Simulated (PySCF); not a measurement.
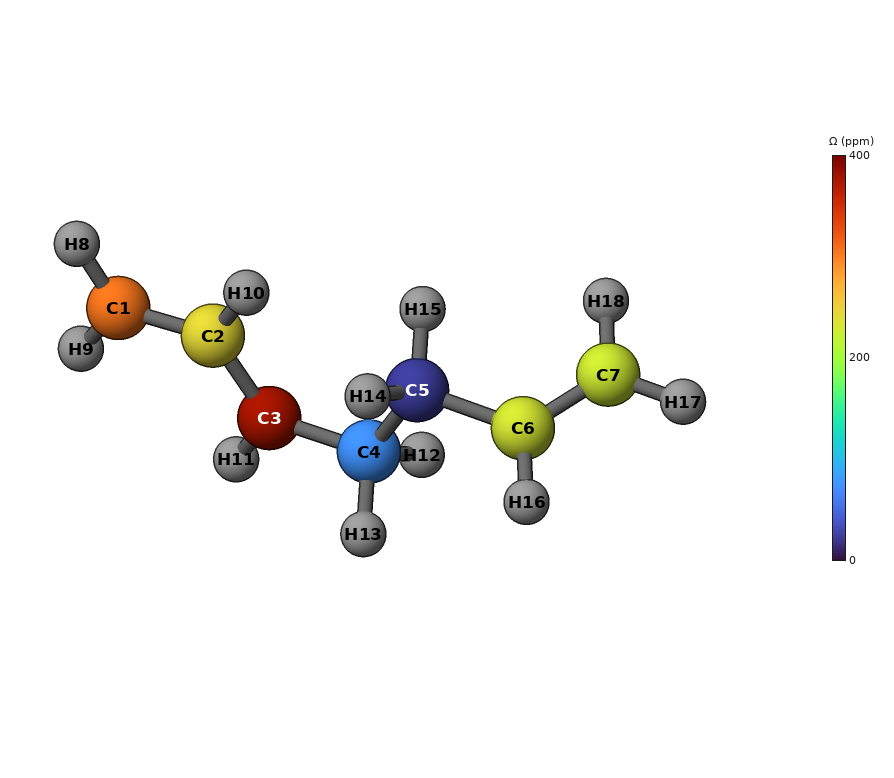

The C atoms are coloured by the span of their shielding tensor. The species has charge +1 and is a spin singlet. Geometry: an image of a reaction path computed with GFN2-xTB, not a minimum. Level of theory: GIAO PBE0/pcSseg-1 NMR shielding, non-relativistic, gas phase (PySCF 2.14.0). Principal shieldings σ11 ≤ σ22 ≤ σ33, span Ω = σ33 − σ11, skew κ = 3(σiso − σ22)/Ω.

Question. Which C atom has the most anisotropic shielding?

Answer. C3, with a span of 374 ppm.

Give the shielding tensors of the C atoms.

| atom | σ11 | σ22 | σ33 | σiso | Ω | κ |
| --- | --- | --- | --- | --- | --- | --- |
| C1 | −141.6 | −92.4 | 162.0 | −24.0 | 303.6 | 0.68 |
| C2 | −71.1 | 11.1 | 172.0 | 37.3 | 243.1 | 0.32 |
| C3 | −231.0 | −141.5 | 142.8 | −76.6 | 373.8 | 0.52 |
| C4 | 77.6 | 140.2 | 153.5 | 123.8 | 75.9 | −0.65 |
| C5 | 142.9 | 147.1 | 168.9 | 153.0 | 26.1 | 0.68 |
| C6 | −70.2 | 60.8 | 160.1 | 50.3 | 230.3 | −0.14 |
| C7 | −69.0 | 61.3 | 157.7 | 50.0 | 226.7 | −0.15 |

Shieldings and span in ppm.

Time and hardware: the PBE0/pcSseg-1 NMR shielding run behind this (18 atoms in its input) needed 19 s on one thread of Arm Neoverse V1, with a peak memory of 0.8 GiB. The host was shared with other jobs, which can slow a run.
